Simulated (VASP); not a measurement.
# 2H-WSe2 monolayer and its bilayer

Aim: relax 2H-WSe2 monolayer, place its levels against the vacuum, then find how two sheets stack and bind.

Method: r2SCAN with rVV10, no spin polarisation; plane waves and PAW (W, Se), in the first sound run; inputs show where later runs differ, in VASP 6.6.1.

### 1. Starting point

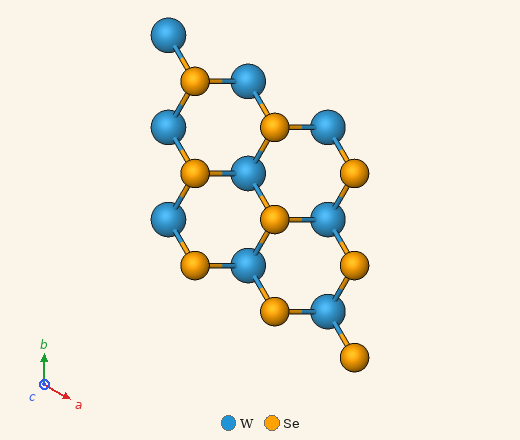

Start, viewed from above; tungsten blue, selenium orange. 3×3×1 cells are drawn.

The cell holds 3 atoms: 1 W and 2 Se. Cell: a = 3.320 Å, b = 3.320 Å, c = 22.000 Å, α = 90.0°, β = 90.0°, γ = 120.0°. Vacuum lies along c.

As a file:

```xyz
3
Lattice="3.3200 0.0000 0.0000 -1.6600 2.8752 0.0000 0.0000 0.0000 22.0000" Properties=species:S:1:pos:R:3
W     0.0000    1.9168   11.0000
Se    1.6600    0.9584    9.3300
Se    1.6600    0.9584   12.6700
```

### 2. Relaxing the monolayer

The sheet's cell relaxes in its plane with the atoms, while the vacuum is kept.

INCAR

```
SYSTEM = WSe2
PREC = Normal
ENCUT = 350
EDIFF = 1E-06
NELM = 120
ISMEAR = 0
SIGMA = 0.03
LREAL = .FALSE.
ALGO = Normal
METAGGA = R2SCAN
LUSE_VDW = .TRUE.
IVDW_NL = 2
BPARAM = 11.95
CPARAM = 0.0093
LASPH = .TRUE.
NBANDS = 15
LORBIT = 11
LWAVE = .FALSE.
LCHARG = .FALSE.
KPAR = 4
IBRION = 2
NSW = 50
ISIF = 3
EDIFFG = -0.015
POTIM = 0.4
IDIPOL = 3
LDIPOL = .TRUE.
DIPOL = 0.5 0.5 0.5
LATTICE_CONSTRAINTS = .TRUE. .TRUE. .FALSE.
```

POSCAR

```
WSe2
1.0
    3.3200000000      0.0000000000      0.0000000000
   -1.6600000000      2.8752043406      0.0000000000
    0.0000000000      0.0000000000     22.0000000000
W Se
1 2
Direct
    0.3333333333      0.6666666667      0.5000000000
    0.6666666667      0.3333333333      0.4240909091
    0.6666666667      0.3333333333      0.5759090909
```

KPOINTS

```
Automatic mesh
0
Gamma
12 12 1
0 0 0
```

PAW data sets: W and Se (PBE family, release 64).

Launch:

```bash
> mpirun -np 4 vasp_std
```

Then come: A second relaxation; vacuum level and density of states; the slab in a field, field -0.1; the slab in a field, field 0.1; with spin-orbit coupling; A rigid stacking; relaxing the bilayer; levels and bands of the bilayer; putting the energies together.

Before running: what should come out for the monolayer gap, gap with spin orbit, interlayer gap and bilayer gap?

The monolayer relaxes to a = 3.295 Å and has a gap of 1.71 eV (1.42 eV with spin-orbit coupling). The ionisation potential is 5.35 eV at both faces. Of 5 rigid stackings the lowest has the upper sheet turned by 180 degrees and shifted by (0.00, 0.00) in cell vectors, and the highest lies 31.0 meV/Å² above it. Relaxed, the sheets lie 3.27 Å apart and bind by 21.7 meV/Å². The next stacking lies close, and only the lowest was relaxed, so the order could change. The second sheet narrows the gap, to 1.53 eV. All runs are without spin polarisation. The bilayer keeps the monolayer's lattice, and only high-symmetry stackings were tried. Semilocal gaps are too small.

- lattice a: 3.29 Å
- monolayer gap: 1.71 eV
- gap with spin orbit: 1.42 eV
- binding energy: -21.7 meV/Å²
- interlayer gap: 3.27 Å
- bilayer gap: 1.53 eV
- polarisability per area of the slab or monolayer: 0.438 Å

Levels against the vacuum, binding and the bilayer's gap are without spin-orbit coupling.

Measured cost of this study's runs, whether or not they are used above (VASP, WSe2, k-mesh 12×12×1, cutoff 350 eV), all on 4 MPI ranks of AMD EPYC 9R45 (Zen 5), shared host:

| run | level | atoms | runs | wall time |
| --- | --- | --- | --- | --- |
| cell relaxation | r2SCAN+rVV10 | 3 | 2 | 62 s to 2.4 min each |
| SCF and bands | r2SCAN+rVV10 | 3 | 1 | 50 s |
| SCF | r2SCAN+rVV10 | 3 | 2 | 61 to 64 s each |
| SCF and bands | r2SCAN+rVV10, spin-orbit | 3 | 1 | 9.8 min |
| SCF | r2SCAN+rVV10 | 6 | 5 | 80 to 91 s each |
| relaxation of atoms | r2SCAN+rVV10 | 6 | 1 | 18 min |
| SCF and bands | r2SCAN+rVV10 | 6 | 1 | 1.8 min |

[Lines on the potential files, build, host, timing and source positions are cut from VASP's logs without a mark.]

[Logs are printed without paths, hosts, clocks, repeated set-up lines and the standing remarks that a program may print on its own settings, such as how far it seeks lower states.]

[Hosts, paths, dates, database ids (printed as entryN), source tags and the programs' standing remarks are cut or masked in the printed files.]

[Runs that stopped without an error message from VASP are left out.]

[In band tables of VASP the shares of atoms and orbitals are scaled to a sum of 1 inside the atoms' spheres.]
